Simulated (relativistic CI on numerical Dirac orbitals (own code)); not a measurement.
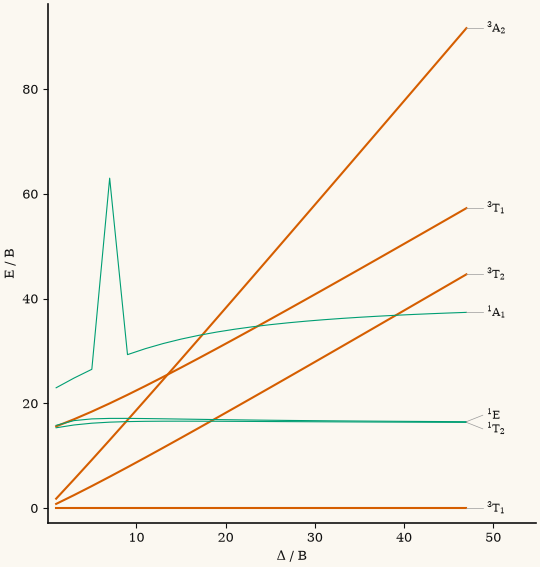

Energies of the terms of d² in an octahedral field as Δ is swept, with B = 470 cm⁻¹, C = 2,350 cm⁻¹. Parametric ligand-field model of a d shell (Racah B and C, crystal field, no spin-orbit coupling), computed by exact diagonalisation. Parity subscripts are left off.

### What does the diagram show?

The ground term is ³T₁ over the whole range. At Δ/B = 45.0 the lowest spin-allowed transitions from ³T₁ go to ³T₂ at 20,000 cm⁻¹ (499 nm), ³T₁ at 26,000 cm⁻¹ (385 nm) and ³A₂ at 41,200 cm⁻¹ (243 nm).
